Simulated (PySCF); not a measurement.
# C₃H₈N₂O₂Si: a tour of settings, part 2 of 2

PySCF 2.14.0. Atoms count from 0. The steps go on from the part before.

## 5. Ultraviolet spectrum: B97-2/def2-SVPD

What the job is given:

```
{"job": {"kind": "uv", "xc": "B97-2", "basis": "def2-SVPD", "nstates": 12, "ntriplets": 5, "tda": true, "scf": {"aux": "cc-pvdz-ri", "max_cycle": 55}}, "charge": 0, "multiplicity": 1}
C     -1.726762    -1.989544     0.442418
O     -1.731201    -0.661850    -0.003842
Si    -0.496134     0.227587    -0.549855
N     -0.966612     1.869805    -0.763749
O      0.629436     0.160404     0.635618
C      1.850249     0.837655     0.643716
C      2.876958     0.090124    -0.055038
N      3.666265    -0.524496    -0.607041
H     -0.919423    -2.157030     1.156492
H     -1.601504    -2.672625    -0.400726
H     -2.686333    -2.181625     0.923631
H      0.041691    -0.231437    -1.824911
H     -1.265389     2.378114     0.055387
H     -1.596917     2.073573    -1.521086
H      1.756622     1.823115     0.168346
H      2.161455     0.967174     1.689229
```

Method: TDA B97-2/def2-SVPD, vertical, gas phase, core orbitals frozen in the response.

The program printed:

```text
final grid: 132928 points
cycle   1  E = -668.0073234068  dE =  1.087e+00  |g| = 9.865e-01  |ddm| = 5.843e+00
cycle   2  E = -667.6097858142  dE =  3.975e-01  |g| = 1.704e+00  |ddm| = 3.379e+00
cycle   3  E = -668.1858618554  dE = -5.761e-01  |g| = 2.512e-01  |ddm| = 2.102e+00
cycle   4  E = -668.1969621268  dE = -1.110e-02  |g| = 1.144e-01  |ddm| = 3.809e-01
cycle   5  E = -668.1996690010  dE = -2.707e-03  |g| = 2.690e-02  |ddm| = 1.518e-01
cycle   6  E = -668.1998195052  dE = -1.505e-04  |g| = 7.552e-03  |ddm| = 5.586e-02
cycle   7  E = -668.1998315369  dE = -1.203e-05  |g| = 1.334e-03  |ddm| = 1.263e-02
cycle   8  E = -668.1998319582  dE = -4.213e-07  |g| = 2.876e-04  |ddm| = 2.719e-03
cycle   9  E = -668.1998319702  dE = -1.198e-08  |g| = 1.729e-04  |ddm| = 6.135e-04
cycle  10  E = -668.1998319758  dE = -5.610e-09  |g| = 3.364e-05  |ddm| = 1.893e-04
cycle  11  E = -668.1998319760  dE = -2.087e-10  |g| = 1.081e-05  |ddm| = 5.946e-05
converged SCF energy = -668.1998319760

Static polarisability (au): isotropic 77.838, principal 67.989 78.296 87.230

Singlet excitations
state   eV       nm        f      main configurations
  1   6.9570    178.2   0.03733   H->L 0.81, H->L+1 0.16
  2   7.2902    170.1   0.02399   H->L+1 0.75, H->L 0.17
  3   7.3820    168.0   0.00228   H-1->L 0.48, H-4->L 0.29
  4   7.5527    164.2   0.01272   H-1->L 0.47, H-4->L 0.31
  5   7.6963    161.1   0.01107   H-2->L 0.55, H-3->L 0.20, H-4->L 0.16
  6   7.8108    158.7   0.00387   H->L+2 0.96
  7   7.8851    157.2   0.01855   H-1->L+1 0.85
  8   8.0237    154.5   0.00229   H->L+3 0.72, H->L+4 0.12
  9   8.0688    153.7   0.00588   H-1->L+3 0.26, H-1->L+2 0.22, H-3->L 0.18
 10   8.0975    153.1   0.02205   H-1->L+3 0.26, H-3->L 0.21, H-2->L 0.17
 11   8.1082    152.9   0.01191   H->L+4 0.33, H-5->L 0.15, H-1->L+3 0.14
 12   8.1351    152.4   0.00202   H->L+4 0.28, H-1->L+2 0.18, H-3->L 0.10

Triplet excitations (Tamm-Dancoff, eV): 6.4591 6.8120 6.9188 7.1179 7.1926
```

It took 43 s on 1 thread of Arm Neoverse V1, shared host; peak memory 0.84 GiB.

The run ended normally, but its values are not to be used for the molecule: the fitting basis cc-pvdz-ri is not made for Coulomb and exchange fitting here. Its HOMO lies at -7.88 eV, against -8.02 eV in step 2 (PBE0/IGLO-II), a different level, so the two don't compare directly.

## 6. Shielding tensors: KT3/pcSseg-1

Same as in step 5 but for these lines:

```diff
@@ -1,2 +1,2 @@
-{"job": {"kind": "uv", "xc": "B97-2", "basis": "def2-SVPD", "nstates": 12, "ntriplets": 5, "tda": true, "scf": {"aux": "cc-pvdz-ri", "max_cycle": 55}}, "charge": 0, "multiplicity": 1}
+{"job": {"kind": "nmr", "xc": "KT3", "basis": "pcSseg-1", "pop": true}, "charge": 0, "multiplicity": 1}
 C     -1.726762    -1.989544     0.442418
```

Method: GIAO KT3/pcSseg-1 NMR shielding, non-relativistic, gas phase.

The program printed:

```text
coarse grid: 14144 points
cycle   1  E = -676.0401929529  dE =  1.125e+00  |g| = 1.190e+00  |ddm| = 3.660e+00
cycle   2  E = -675.0719348596  dE =  9.683e-01  |g| = 2.432e+00  |ddm| = 3.484e+00
cycle   3  E = -676.2716263737  dE = -1.200e+00  |g| = 4.258e-01  |ddm| = 2.811e+00
cycle   4  E = -676.3000577880  dE = -2.843e-02  |g| = 2.434e-01  |ddm| = 4.061e-01
cycle   5  E = -676.3121200332  dE = -1.206e-02  |g| = 7.831e-02  |ddm| = 2.220e-01
cycle   6  E = -676.3133488726  dE = -1.229e-03  |g| = 2.190e-02  |ddm| = 6.840e-02
cycle   7  E = -676.3134487852  dE = -9.991e-05  |g| = 5.270e-03  |ddm| = 2.060e-02
cycle   8  E = -676.3134548542  dE = -6.069e-06  |g| = 1.492e-03  |ddm| = 5.549e-03
final grid: 132928 points
cycle   9  E = -676.3840457196  dE = -2.185e-04  |g| = 2.667e-02  |ddm| = 5.376e-02
cycle  10  E = -676.3837498708  dE =  2.958e-04  |g| = 4.792e-02  |ddm| = 5.184e-02
cycle  11  E = -676.3841501291  dE = -4.003e-04  |g| = 5.179e-03  |ddm| = 3.774e-02
cycle  12  E = -676.3841527013  dE = -2.572e-06  |g| = 3.567e-03  |ddm| = 5.190e-03
cycle  13  E = -676.3841554280  dE = -2.727e-06  |g| = 6.732e-04  |ddm| = 2.540e-03
cycle  14  E = -676.3841555315  dE = -1.034e-07  |g| = 1.481e-04  |ddm| = 6.153e-04
cycle  15  E = -676.3841555358  dE = -4.336e-09  |g| = 4.744e-05  |ddm| = 1.528e-04
cycle  16  E = -676.3841555363  dE = -5.302e-10  |g| = 4.836e-06  |ddm| = 4.616e-05
converged SCF energy = -676.3841555363

GIAO shielding tensors (ppm)
atom      isotropic    diamagn.    paramagn.     s11        s22        s33       span
  0 C      132.352     243.728    -111.375    106.667    107.316    183.074     76.408
  1 O      283.550     399.314    -115.764    229.960    301.268    319.422     89.462
  2 Si     413.229     886.853    -473.624    380.168    422.971    436.548     56.380
  3 N      237.832     319.188     -81.356    211.682    230.688    271.126     59.444
  4 O      292.124     403.289    -111.165    264.042    292.951    319.380     55.338
  5 C      133.706     243.068    -109.362    110.854    116.750    173.515     62.661
  6 C       75.258     261.063    -185.805    -34.526    -30.028    290.328    324.853
  7 N      -17.339     340.814    -358.153   -166.867   -162.484    277.333    444.200
  8 H       27.734      31.465      -3.731     22.833     26.680     33.689     10.857
  9 H       27.798      29.557      -1.759     23.850     25.252     34.293     10.443
 10 H       27.900      28.131      -0.231     23.657     25.626     34.417     10.760
 11 H       27.061      33.448      -6.388     24.115     24.910     32.158      8.043
 12 H       31.316      32.647      -1.332     25.283     26.999     41.665     16.382
 13 H       31.194      31.150       0.043     25.034     26.679     41.868     16.834
 14 H       26.869      27.845      -0.975     22.051     27.514     31.043      8.991
 15 H       27.140      25.910       1.230     22.073     26.565     32.781     10.708
```

Wall time 37 s (1 thread of Arm Neoverse V1, shared host); peak memory 0.73 GiB.

In short: δ C6 109.5, C0 52.4, C5 51.0, O1 47.2, H14 4.89, H11 4.70 ppm.

## 7. Comparing the runs: NMR shifts

Shifts (ppm) of some atoms, chosen among heavy atoms and hydrogens apart, with basis size and wall time:

```
           run     C6   H11   H14    O1    O4    Si2     N7  functions  time
  PBE0/IGLO-II  120.3  5.16  4.64  40.0  36.2  -47.5  300.7        237  39 s
PBE0/def2-SVPD  109.8  5.15  4.84  32.6  30.1  -69.0  277.4        234  84 s
  KT3/pcSseg-1  109.5  4.70  4.89  47.2  38.7  -51.6  281.7        183  37 s
```

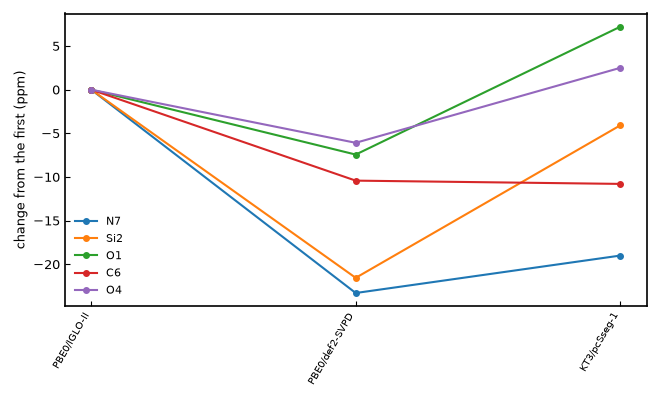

How five of the tabulated atoms move from run to run.

## 8. What came out

The summary covers parts 1 to 2.

| quantity | value |
| --- | --- |
| 13C shifts against TMS (PBE0/IGLO-II) | 120.3, 51.8, 49.6 ppm |
| 1H shifts against TMS (PBE0/IGLO-II, means over atoms taken as alike) | 5.16, 4.64, 4.41, 3.81, 0.36 ppm |
| 17O shifts against H2O (PBE0/IGLO-II) | 40.0, 36.2 ppm |
| 29Si shifts against TMS (PBE0/IGLO-II) | -47.5 ppm |
| 15N shifts against NH3 (PBE0/IGLO-II) | 300.7, 26.4 ppm |
| potential on the surface of density 0.002 e/bohr³, 1st and 99th percentile | -1.73 V and 1.80 V |
| largest coupling of the table (PBE0/def2-SVP) | 1J(Si,H) Si2–H11, -220.7 Hz |
| range of the shift of N7 | 277.4 to 300.7 ppm |
| property runs in this session | 5, of which 0 failed and 1 gave unsound results |

**Reading.** Single values in the summary come from the first sound run of each kind (PBE0/IGLO-II; PBE0/def2-SVP), which need not be the best level. At PBE0/IGLO-II: Shielding is most anisotropic at N7 (span 472 ppm, paramagnetic term -372 ppm). In the run at PBE0/def2-SVP, the largest coupling of the table is Si2–H11, -220.7 Hz, of which the Fermi-contact term gives -220.9 Hz. Couplings across rotatable bonds belong to this one conformer; where others are populated, the observed values are averages. In ppm, N7 moves most: its shift spreads over 23.3 ppm, from 277.4 (PBE0/def2-SVPD) to 300.7 (PBE0/IGLO-II). Couplings from bases without tight functions are rough.
